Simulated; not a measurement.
# Dielectric response of AgBr (001) films, part 3 of 5

Aim: the electronic and static ε of rocksalt AgBr (001) from films of several thicknesses in a field.

Plane-wave DFT, PBEsol, built-in PAW.

So far. Step 8 (Relaxing in the field, 6 atoms, field -0.05 V/Å): The dipole is -0.0362 e·Å, and the gap on the mesh 0.820 eV. Step 9 (Response with the atoms relaxed, 6 atoms, units 3): The induced dipole is that of a conductor 7.87 Å thick.

## Step 10: Relaxation, 10 atoms, units 5

This step: plane-wave DFT, PBEsol, built-in PAW.

System of this step: AgBr (001), 5 units. The cell holds 10 atoms: 5 Ag and 5 Br. Its edges and angles: a = 4.080 Å, b = 4.080 Å, c = 29.540 Å, α = 90.0°, β = 90.0°, γ = 90.0°. It derives from AgBr (rocksalt AgBr). Vacuum lies along c.

The next thickness, treated alike, so that differences show the interior and the faces cancel.

File input.yaml:

```yaml
crystal:
  lattice:
    - [4.08000613, 0.0, 0.0]
    - [0.0, 4.08000613, 0.0]
    - [0.0, 0.0, 29.54]
  atoms:
    - { symbol: Ag, position: [0.5, 0.5, 0.3046716317] }
    - { symbol: Br, position: [0.0, 0.0, 0.3046716317] }
    - { symbol: Ag, position: [0.0, 0.0, 0.4023358158] }
    - { symbol: Br, position: [0.5, 0.5, 0.4023358158] }
    - { symbol: Ag, position: [0.5, 0.5, 0.5] }
    - { symbol: Br, position: [0.0, 0.0, 0.5] }
    - { symbol: Ag, position: [0.0, 0.0, 0.5976641842] }
    - { symbol: Br, position: [0.5, 0.5, 0.5976641842] }
    - { symbol: Ag, position: [0.5, 0.5, 0.6953283683] }
    - { symbol: Br, position: [0.0, 0.0, 0.6953283683] }
kpoints:
  mp_grid: { grid: [6, 6, 1] }
hamiltonian:
  xc: pbesol
scf:
  occupations: { method: fixed }
  convergence: { dr2_threshold: 1.0e-09 }
efield:
  axis: 3
  dipole_correction: true
  ramp_position: 0.97
  ramp_width: 0.06
relax:
  f_tol: 0.003
  max_steps: 100
output:
  write_potential: true
  write_density: true
  volumetric_format: npy
```

Run with:

```sh
dft run input.yaml --threads 4 --pin off --max-ram 8192MiB --backend cpu --events-out ev --progress --plain --runs-dir out
```

Numbers of over 12 decimals in the logs are rounded to 6 here.

The program printed:

```text
[...]
Crystal: 10 atoms, lattice volume = 491.736 Å³
Basis set: ecut = 420 eV, 9611 PW (Γ), exchange–correlation on 60×60×400 points (8 copies of the dense FFT grid, shifted against one another)
Bands: 78, of which v1, the nominal top of the filled ones, is band 65 counted from 1 (64 counted from 0)
Symmetry: 8 space group operations
k-points: 10 of 36
[...]
- { symbol: Br, position: [0, 0.0, 0.308368] }
    - { symbol: Ag, position: [0, 0.0, 0.403582] }
    - { symbol: Br, position: [0.5, 0.5, 0.406636] }
    - { symbol: Ag, position: [0.5, 0.5, 0.500000] }
    - { symbol: Br, position: [0, 0.0, 0.500000] }
    - { symbol: Ag, position: [0, 0.0, 0.596418] }
    - { symbol: Br, position: [0.5, 0.5, 0.593364] }
    - { symbol: Ag, position: [0.5, 0.5, 0.685568] }
    - { symbol: Br, position: [0, 0.0, 0.691632] }
[key lines of the parts left out:]
SCF converged after 6 iterations
Free energy (F): -51295.770957 eV
Fermi energy:    1.122864 eV
Dipole field:    D = -0.000000 V/Å  (p = -0.000000 e·Å, saw-weighted, corrected)
Work function:   Φ+ = 5.3238 eV   Φ− = 5.3238 eV
```

Wall time 43 s (4 threads of Arm Neoverse V1, shared host); peak memory 1.1 GiB.

Step by step:

| step | energy less that of the first step (eV) | largest force component (eV/Å) |
| --- | --- | --- |
| 1 | 0.0000 | 0.3148 |
| 2 | -0.0797 | 0.1017 |
| 3 | -0.0898 | 0.0656 |
| 4 | -0.0926 | 0.0026 |
| 5 | -0.0926 | 0.0014 |

Forces are held to the 8 operations that the run works with; a distortion that breaks them can't arise in this run.

The atoms that moved most (Å):

| atom | dx | dy | dz | length |
| --- | --- | --- | --- | --- |
| Ag1 | 0.000 | 0.000 | 0.288 | 0.288 |
| Ag9 | 0.000 | 0.000 | -0.288 | 0.288 |
| Br8 | 0.000 | 0.000 | -0.127 | 0.127 |
| Br4 | 0.000 | 0.000 | 0.127 | 0.127 |
| Br10 | 0.000 | 0.000 | -0.109 | 0.109 |
| Br2 | 0.000 | 0.000 | 0.109 | 0.109 |
| Ag3 | 0.000 | 0.000 | 0.037 | 0.037 |
| Ag7 | 0.000 | 0.000 | -0.037 | 0.037 |

Final coordinates:

```cif
data_structure
_symmetry_space_group_name_H-M 'P 1'
_symmetry_Int_Tables_number 1
_cell_length_a 4.0800
_cell_length_b 4.0800
_cell_length_c 29.5400
_cell_angle_alpha 90.000
_cell_angle_beta 90.000
_cell_angle_gamma 90.000
_cell_volume 491.74
loop_
_atom_site_label
_atom_site_type_symbol
_atom_site_fract_x
_atom_site_fract_y
_atom_site_fract_z
_atom_site_occupancy
Ag1 Ag 0.50000 0.50000 0.31443 1
Br2 Br 0.00000 0.00000 0.30837 1
Ag3 Ag 0.00000 0.00000 0.40358 1
Br4 Br 0.50000 0.50000 0.40664 1
Ag5 Ag 0.50000 0.50000 0.50000 1
Br6 Br 0.00000 0.00000 0.50000 1
Ag7 Ag 0.00000 0.00000 0.59642 1
Br8 Br 0.50000 0.50000 0.59336 1
Ag9 Ag 0.50000 0.50000 0.68557 1
Br10 Br 0.00000 0.00000 0.69163 1
```

The relaxation took 5 steps and lowered the energy by 0.093 eV; the largest force on the free atoms ends at 0.0014 eV/Å.

The gap is 0.72 eV, with the valence edge 5.32 eV and the conduction edge 4.60 eV under the upper vacuum level.

## Step 11: The relaxed film, single point, 10 atoms, units 5

The next thickness, treated alike, so that differences show the interior and the faces cancel.

input.yaml, the sections that differ from step 10:

```yaml
crystal:
  lattice:
    - [4.08000613, 0.0, 0.0]
    - [0.0, 4.08000613, 0.0]
    - [0.0, 0.0, 29.54]
  atoms:
    - { symbol: Ag, position: [0.5, 0.5, 0.3144321624] }
    - { symbol: Br, position: [0.0, 0.0, 0.3083682476] }
    - { symbol: Ag, position: [0.0, 0.0, 0.4035816238] }
    - { symbol: Br, position: [0.5, 0.5, 0.4066356109] }
    - { symbol: Ag, position: [0.5, 0.5, 0.5000000011] }
    - { symbol: Br, position: [0.0, 0.0, 0.4999999992] }
    - { symbol: Ag, position: [0.0, 0.0, 0.5964183796] }
    - { symbol: Br, position: [0.5, 0.5, 0.5933643862] }
    - { symbol: Ag, position: [0.5, 0.5, 0.6855678393] }
    - { symbol: Br, position: [0.0, 0.0, 0.6916317499] }
output:
  eigenvalues: true
  write_potential: true
  write_density: true
  volumetric_format: npy
  elf: true
# kpoints, hamiltonian, scf, efield: as in step 10
# relax: removed
```

The program printed:

```text
[...]
Crystal: 10 atoms, lattice volume = 491.736 Å³
Basis set: ecut = 420 eV, 9611 PW (Γ)
Bands: 78, of which v1, the nominal top of the filled ones, is band 65 counted from 1 (64 counted from 0)
Symmetry: 8 space group operations
k-points: 10 of 36
[...]
k-point 0: bands = [... 61 lower, -0.5661, -0.5661, -0.3561, -0.3450, 1.8452, 2.4094, 2.8880, 3.8177, ... 9 higher]
  k-point 1: bands = [... 61 lower, -0.0884, -0.0578, 0.2095, 0.3672, 2.7586, 3.0590, 3.4964, 4.1705, ... 9 higher]
  k-point 2: bands = [... 61 lower, 0.7131, 0.7581, 0.7846, 0.8034, 4.3181, 4.3361, 4.6024, 4.9351, ... 9 higher]
  k-point 9: bands = [... 61 lower, -0.8479, -0.5678, -0.4534, -0.3649, 2.6200, 3.0109, 3.1735, 4.3236, ... 9 higher]
[key lines of the parts left out:]
SCF converged after 10 iterations
Free energy (F): -51295.771113 eV
Fermi energy:    1.122843 eV
Dipole field:    D = 0.000000 V/Å  (p = 0.000000 e·Å, saw-weighted, corrected)
Work function:   Φ+ = 5.3238 eV   Φ− = 5.3238 eV
```

Elapsed: 14 s, on 4 threads; peak memory 1.2 GiB; 56 s of CPU time.

The gap is 0.72 eV, with the valence edge 5.32 eV and the conduction edge 4.60 eV under the upper vacuum level.

## Step 12: Single point, 10 atoms, units 5, field 0.1 V/Å

Changes to input.yaml since step 11:

```diff
@@ -22,3 +22,3 @@
   occupations: { method: fixed }
-  convergence: { dr2_threshold: 1.0e-09 }
+  convergence: { dr2_threshold: 1.0e-10 }
 efield:
@@ -26,6 +26,6 @@
   dipole_correction: true
-  ramp_position: 0.97
-  ramp_width: 0.06
+  ramp_position: 0.9455
+  ramp_width: 0.109
+  amplitude: 0.1
 output:
-  eigenvalues: true
   write_potential: true
@@ -33,2 +33 @@
   volumetric_format: npy
-  elf: true
```

The program printed:

```text
[...]
Crystal: 10 atoms, lattice volume = 491.736 Å³
Basis set: ecut = 420 eV, 9611 PW (Γ)
Bands: 78, of which v1, the nominal top of the filled ones, is band 65 counted from 1 (64 counted from 0)
Symmetry: 8 space group operations
k-points: 10 of 36
[...]
k-point 0: bands = [... 61 lower, -0.5394, -0.5394, -0.4052, -0.2941, 1.8354, 2.4153, 2.8870, 3.8179, ... 9 higher]
  k-point 1: bands = [... 61 lower, -0.0967, -0.0324, 0.2088, 0.3738, 2.7400, 3.0726, 3.4953, 4.1709, ... 9 higher]
  k-point 2: bands = [... 61 lower, 0.7289, 0.7559, 0.7940, 0.8096, 4.2409, 4.4065, 4.5991, 4.9315, ... 9 higher]
  k-point 9: bands = [... 61 lower, -0.8461, -0.5786, -0.4493, -0.3527, 2.6057, 3.0226, 3.1716, 4.3249, ... 9 higher]
[key lines of the parts left out:]
SCF converged after 12 iterations
Free energy (F): -51295.776616 eV
Fermi energy:    1.127179 eV
Dipole field:    D = 0.040500 V/Å  (p = 0.110058 e·Å, saw-weighted, corrected)
```

Run time: 15 s. Hardware: 4 threads; peak memory 1.2 GiB.

The dipole is 0.110 e·Å, and the gap on the mesh 0.708 eV.

## Step 13: Single point, 10 atoms, units 5, field -0.1 V/Å

Changes to input.yaml since step 12:

```diff
@@ -28,3 +28,3 @@
   ramp_width: 0.109
-  amplitude: 0.1
+  amplitude: -0.1
 output:
```

The program printed:

```text
[...]
Crystal: 10 atoms, lattice volume = 491.736 Å³
Basis set: ecut = 420 eV, 9611 PW (Γ)
Bands: 78, of which v1, the nominal top of the filled ones, is band 65 counted from 1 (64 counted from 0)
Symmetry: 8 space group operations
k-points: 10 of 36
[...]
k-point 0: bands = [... 61 lower, -0.5394, -0.5394, -0.4052, -0.2941, 1.8354, 2.4153, 2.8870, 3.8179, ... 9 higher]
  k-point 1: bands = [... 61 lower, -0.0967, -0.0324, 0.2088, 0.3738, 2.7400, 3.0726, 3.4953, 4.1709, ... 9 higher]
  k-point 2: bands = [... 61 lower, 0.7289, 0.7559, 0.7940, 0.8096, 4.2409, 4.4065, 4.5991, 4.9315, ... 9 higher]
  k-point 9: bands = [... 61 lower, -0.8461, -0.5786, -0.4493, -0.3527, 2.6057, 3.0226, 3.1716, 4.3249, ... 9 higher]
[key lines of the parts left out:]
SCF converged after 12 iterations
Free energy (F): -51295.776616 eV
Fermi energy:    1.127179 eV
Dipole field:    D = -0.040500 V/Å  (p = -0.110058 e·Å, saw-weighted, corrected)
```

Run time: 15 s. Hardware: 4 threads; peak memory 1.2 GiB.

The dipole is -0.110 e·Å, and the gap on the mesh 0.708 eV.

## Step 14: Response with the atoms held, 10 atoms, units 5

This step: plane-wave DFT, PBEsol, built-in PAW; response to a field along the normal, atoms held.

Local field over the applied field, running mean. From the potentials at -0.1 and 0.1 V/Å; running mean over 2.885 Å, taken twice. The local field over applied field by z:

| z (Å) | local field over applied field |
| --- | --- |
| 5 | 0.986 |
| 6 | 0.920 |
| 7 | 0.754 |
| 8 | 0.511 |
| 9 | 0.295 |
| 10 | 0.181 |
| 11 | 0.153 |
| 12 | 0.151 |
| 13 | 0.150 |
| 14 | 0.149 |
| 15 | 0.149 |
| 16 | 0.150 |
| 17 | 0.151 |
| 18 | 0.151 |
| 19 | 0.159 |
| 20 | 0.220 |
| 21 | 0.383 |
| 22 | 0.627 |
| 23 | 0.843 |
| 24 | 0.962 |
| 25 | 0.994 |

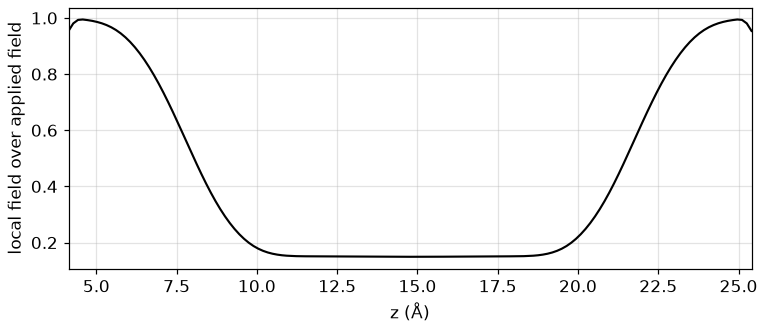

Local field over applied field, plotted against z.

The induced dipole is that of a conductor 11.96 Å thick.

## Step 15: Field on, atoms free, 10 atoms, units 5, field 0.05 V/Å

This step: plane-wave DFT, PBEsol, built-in PAW.

The same pair of relaxations in the field for this thickness.

Changes to input.yaml since step 13:

```diff
@@ -28,3 +28,6 @@
   ramp_width: 0.109
-  amplitude: -0.1
+  amplitude: 0.05
+relax:
+  f_tol: 0.0006
+  max_steps: 70
 output:
```

The program printed:

```text
[...]
Crystal: 10 atoms, lattice volume = 491.736 Å³
Basis set: ecut = 420 eV, 9611 PW (Γ), exchange–correlation on 60×60×400 points (8 copies of the dense FFT grid, shifted against one another)
Bands: 78, of which v1, the nominal top of the filled ones, is band 65 counted from 1 (64 counted from 0)
Symmetry: 8 space group operations
k-points: 10 of 36
[...]
- { symbol: Br, position: [0, 0.0, 0.308266] }
    - { symbol: Ag, position: [0, 0.0, 0.403629] }
    - { symbol: Br, position: [0.5, 0.5, 0.406614] }
    - { symbol: Ag, position: [0.5, 0.5, 0.500066] }
    - { symbol: Br, position: [0, 0.0, 0.499916] }
    - { symbol: Ag, position: [0, 0.0, 0.596488] }
    - { symbol: Br, position: [0.5, 0.5, 0.593321] }
    - { symbol: Ag, position: [0.5, 0.5, 0.685643] }
    - { symbol: Br, position: [0, 0.0, 0.691538] }
[key lines of the parts left out:]
SCF converged after 4 iterations
Free energy (F): -51295.772444 eV
Fermi energy:    1.123827 eV
Dipole field:    D = 0.021893 V/Å  (p = 0.059494 e·Å, saw-weighted, corrected)
```

It took 32 s on 4 threads; peak memory 1.1 GiB.

Hardly anything moved in the relaxation; the energy changed by under 0.2 meV an atom.

The relaxation took 4 steps and lowered the energy by 1.1e-4 eV; the largest force on the free atoms ends at 2.4e-4 eV/Å.

The dipole is 0.0595 e·Å, and the gap on the mesh 0.721 eV.

## Step 16: Field on, atoms free, 10 atoms, units 5, field -0.05 V/Å

The opposite sign, again from the field-free geometry; the difference of the two cancels what relaxes without a field.

Changes to input.yaml since step 15:

```diff
@@ -28,3 +28,3 @@
   ramp_width: 0.109
-  amplitude: 0.05
+  amplitude: -0.05
 relax:
```

The program printed:

```text
[...]
Crystal: 10 atoms, lattice volume = 491.736 Å³
Basis set: ecut = 420 eV, 9611 PW (Γ), exchange–correlation on 60×60×400 points (8 copies of the dense FFT grid, shifted against one another)
Bands: 78, of which v1, the nominal top of the filled ones, is band 65 counted from 1 (64 counted from 0)
Symmetry: 8 space group operations
k-points: 10 of 36
[...]
- { symbol: Br, position: [0, 0.0, 0.308462] }
    - { symbol: Ag, position: [0, 0.0, 0.403512] }
    - { symbol: Br, position: [0.5, 0.5, 0.406679] }
    - { symbol: Ag, position: [0.5, 0.5, 0.499934] }
    - { symbol: Br, position: [0, 0.0, 0.500084] }
    - { symbol: Ag, position: [0, 0.0, 0.596371] }
    - { symbol: Br, position: [0.5, 0.5, 0.593386] }
    - { symbol: Ag, position: [0.5, 0.5, 0.685481] }
    - { symbol: Br, position: [0, 0.0, 0.691734] }
[key lines of the parts left out:]
SCF converged after 4 iterations
Free energy (F): -51295.772444 eV
Fermi energy:    1.123827 eV
Dipole field:    D = -0.021893 V/Å  (p = -0.059495 e·Å, saw-weighted, corrected)
```

Run time: 33 s. Hardware: 4 threads; peak memory 1.1 GiB; 2.1 min of CPU time.

Hardly anything moved in the relaxation; the energy changed by under 0.2 meV an atom.

The relaxation took 4 steps and lowered the energy by 1.1e-4 eV; the largest force on the free atoms ends at 2.3e-4 eV/Å.

The dipole is -0.0595 e·Å, and the gap on the mesh 0.721 eV.

## Step 17: Response with the atoms relaxed, 10 atoms, units 5

This step: plane-wave DFT, PBEsol, built-in PAW; response to a field along the normal, atoms relaxed.

Local field over the applied field, running mean. From the potentials at -0.05 and 0.05 V/Å; running mean over 2.885 Å, taken twice. The local field over applied field by z:

| z (Å) | local field over applied field |
| --- | --- |
| 5 | 0.983 |
| 6 | 0.880 |
| 7 | 0.739 |
| 8 | 0.483 |
| 9 | 0.308 |
| 10 | 0.0961 |
| 11 | 0.0601 |
| 12 | 0.0139 |
| 13 | 0.0903 |
| 14 | 0.104 |
| 15 | 0.147 |
| 16 | 0.0910 |
| 17 | 0.0661 |
| 18 | 0.0161 |
| 19 | 0.0755 |
| 20 | 0.182 |
| 21 | 0.383 |
| 22 | 0.603 |
| 23 | 0.810 |
| 24 | 0.943 |
| 25 | 0.993 |

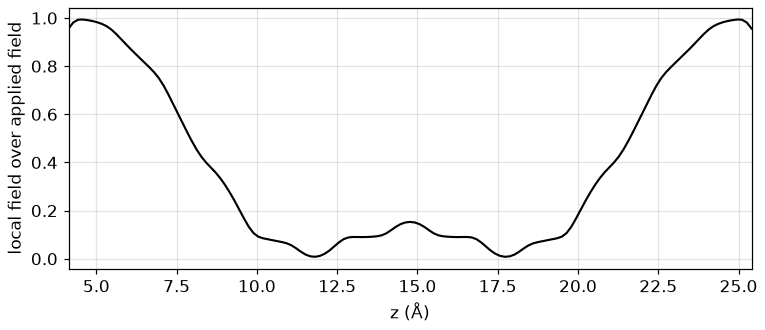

Local field over applied field, plotted against z.

The induced dipole is that of a conductor 12.93 Å thick.

## Step 18: Relaxing the film, 16 atoms, units 8

This step: plane-wave DFT, PBEsol, built-in PAW.

System of this step: AgBr (001), 8 units. The cell holds 16 atoms: 8 Ag and 8 Br. Its edges and angles: a = 4.080 Å, b = 4.080 Å, c = 38.195 Å, α = 90.0°, β = 90.0°, γ = 90.0°. It derives from AgBr (rocksalt AgBr). Vacuum lies along c.

The next thickness, treated alike, so that differences show the interior and the faces cancel.

File input.yaml:

```yaml
crystal:
  lattice:
    - [4.08000613, 0.0, 0.0]
    - [0.0, 4.08000613, 0.0]
    - [0.0, 0.0, 38.195]
  atoms:
    - { symbol: Ag, position: [0.5, 0.5, 0.2356329362] }
    - { symbol: Br, position: [0.0, 0.0, 0.2356329362] }
    - { symbol: Ag, position: [0.0, 0.0, 0.311166383] }
    - { symbol: Br, position: [0.5, 0.5, 0.311166383] }
    - { symbol: Ag, position: [0.5, 0.5, 0.3866998298] }
    - { symbol: Br, position: [0.0, 0.0, 0.3866998298] }
    - { symbol: Ag, position: [0.0, 0.0, 0.4622332766] }
    - { symbol: Br, position: [0.5, 0.5, 0.4622332766] }
    - { symbol: Ag, position: [0.5, 0.5, 0.5377667234] }
    - { symbol: Br, position: [0.0, 0.0, 0.5377667234] }
    - { symbol: Ag, position: [0.0, 0.0, 0.6133001702] }
    - { symbol: Br, position: [0.5, 0.5, 0.6133001702] }
    - { symbol: Ag, position: [0.5, 0.5, 0.688833617] }
    - { symbol: Br, position: [0.0, 0.0, 0.688833617] }
    - { symbol: Ag, position: [0.0, 0.0, 0.7643670638] }
    - { symbol: Br, position: [0.5, 0.5, 0.7643670638] }
kpoints:
  mp_grid: { grid: [6, 6, 1] }
hamiltonian:
  xc: pbesol
scf:
  occupations: { method: fixed }
  convergence: { dr2_threshold: 1.0e-09 }
efield:
  axis: 3
  dipole_correction: true
  ramp_position: 0.97
  ramp_width: 0.06
relax:
  f_tol: 0.003
  max_steps: 100
output:
  write_potential: true
  write_density: true
  volumetric_format: npy
```

The program printed:

```text
[...]
Crystal: 16 atoms, lattice volume = 635.811 Å³
Basis set: ecut = 420 eV, 12471 PW (Γ), exchange–correlation on 60×60×512 points (8 copies of the dense FFT grid, shifted against one another)
Bands: 125, of which v1, the nominal top of the filled ones, is band 104 counted from 1 (103 counted from 0)
Symmetry: 8 space group operations
k-points: 10 of 36
[...]
- { symbol: Ag, position: [0.5, 0.5, 0.537212] }
    - { symbol: Br, position: [0, 0.0, 0.536091] }
    - { symbol: Ag, position: [0, 0.0, 0.608608] }
    - { symbol: Br, position: [0.5, 0.5, 0.610256] }
    - { symbol: Ag, position: [0.5, 0.5, 0.684650] }
    - { symbol: Br, position: [0, 0.0, 0.681384] }
    - { symbol: Ag, position: [0, 0.0, 0.752691] }
    - { symbol: Br, position: [0.5, 0.5, 0.757926] }
[key lines of the parts left out:]
SCF converged after 6 iterations
Free energy (F): -82073.511969 eV
Fermi energy:    2.660015 eV
Dipole field:    D = -0.000000 V/Å  (p = -0.000001 e·Å, saw-weighted, corrected)
Work function:   Φ+ = 5.3076 eV   Φ− = 5.3076 eV
```

Elapsed: 2.3 min, on 4 threads; peak memory 1.9 GiB; 9 min of CPU time.

Relaxation path:

| step | energy less that of the first step (eV) | largest force component (eV/Å) |
| --- | --- | --- |
| 1 | 0.0000 | 0.3148 |
| 2 | -0.0856 | 0.1279 |
| 3 | -0.1255 | 0.1241 |
| 4 | -0.1342 | 0.0186 |
| 5 | -0.1346 | 0.0041 |
| 6 | -0.1347 | 0.0003 |

The run keeps the 8 symmetry operations that it works with, so distortions that break them were not tested.

The atoms that moved most (Å):

| atom | dx | dy | dz | length |
| --- | --- | --- | --- | --- |
| Ag15 | 0.000 | 0.000 | -0.446 | 0.446 |
| Ag1 | 0.000 | 0.000 | 0.446 | 0.446 |
| Br4 | 0.000 | 0.000 | 0.285 | 0.285 |
| Br14 | 0.000 | 0.000 | -0.285 | 0.285 |
| Br2 | 0.000 | 0.000 | 0.246 | 0.246 |
| Br16 | 0.000 | 0.000 | -0.246 | 0.246 |
| Ag11 | 0.000 | 0.000 | -0.179 | 0.179 |
| Ag5 | 0.000 | 0.000 | 0.179 | 0.179 |

The relaxed structure:

```cif
data_structure
_symmetry_space_group_name_H-M 'P 1'
_symmetry_Int_Tables_number 1
_cell_length_a 4.0800
_cell_length_b 4.0800
_cell_length_c 38.1950
_cell_angle_alpha 90.000
_cell_angle_beta 90.000
_cell_angle_gamma 90.000
_cell_volume 635.81
loop_
_atom_site_label
_atom_site_type_symbol
_atom_site_fract_x
_atom_site_fract_y
_atom_site_fract_z
_atom_site_occupancy
Ag1 Ag 0.50000 0.50000 0.24731 1
Br2 Br 0.00000 0.00000 0.24207 1
Ag3 Ag 0.00000 0.00000 0.31535 1
Br4 Br 0.50000 0.50000 0.31862 1
Ag5 Ag 0.50000 0.50000 0.39139 1
Br6 Br 0.00000 0.00000 0.38974 1
Ag7 Ag 0.00000 0.00000 0.46279 1
Br8 Br 0.50000 0.50000 0.46391 1
Ag9 Ag 0.50000 0.50000 0.53721 1
Br10 Br 0.00000 0.00000 0.53609 1
Ag11 Ag 0.00000 0.00000 0.60861 1
Br12 Br 0.50000 0.50000 0.61026 1
Ag13 Ag 0.50000 0.50000 0.68465 1
Br14 Br 0.00000 0.00000 0.68138 1
Ag15 Ag 0.00000 0.00000 0.75269 1
Br16 Br 0.50000 0.50000 0.75793 1
```

The electron's electrostatic potential energy less the highest filled level oscillates, so the rows of the table below give means over windows of 2.5 Å about each position, cut where the curve ends. Its maxima inside the range that stand out by 2 % of the span (Å: eV): 12.4: -2.93, 14.8: -2.88, 17.8: -2.90, 20.4: -2.90, 23.4: -2.88, 25.8: -2.93. Its minima: 10.7: -3.50, 13.6: -3.39, 16.3: -3.43, 19.1: -3.41, 21.9: -3.43, 24.6: -3.39, 27.5: -3.50.

Running mean over 2.885 Å of the planar mean; the ramp of the sawtooth is left out. The electron's electrostatic potential energy less the highest filled level by z; means over each step:

| z (Å) | electron's electrostatic potential energy less the highest filled level (eV) |
| --- | --- |
| 5.0 | 5.30 |
| 7.5 | 2.38 |
| 10.0 | -3.16 |
| 12.5 | -3.13 |
| 15.0 | -3.08 |
| 17.5 | -3.11 |
| 20.0 | -3.11 |
| 22.5 | -3.14 |
| 25.0 | -3.13 |
| 27.5 | -3.26 |
| 30.0 | 0.175 |
| 32.5 | 5.26 |

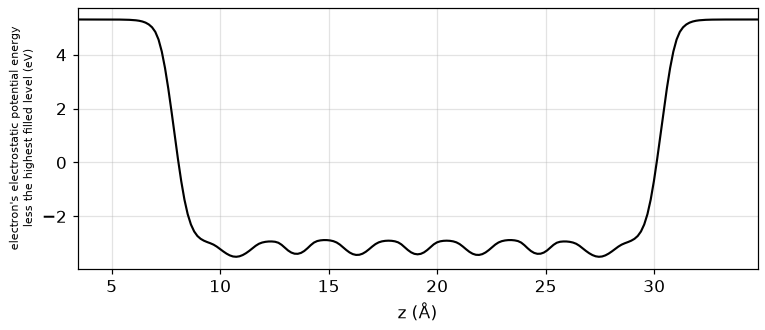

Electron's electrostatic potential energy less the highest filled level against z.

The relaxation took 6 steps and lowered the energy by 0.13 eV; the largest force on the free atoms ends at 2.9e-4 eV/Å.

The gap is 0.67 eV, with the valence edge 5.31 eV and the conduction edge 4.63 eV under the upper vacuum level.

(Part 3 of 5 ends here.)

[Logs are printed without paths, hosts, clocks, repeated set-up lines and the standing remarks that a program may print on its own settings, such as how far it seeks lower states.]

[Hosts, paths, dates, database ids (printed as entryN), source tags and the programs' standing remarks are cut or masked in the printed files.]

[Maps of the electrostatic potential energy from the program leave out the sawtooth potential of an applied field or a dipole correction, so their vacuum need not be flat; planar profiles and work functions include it.]
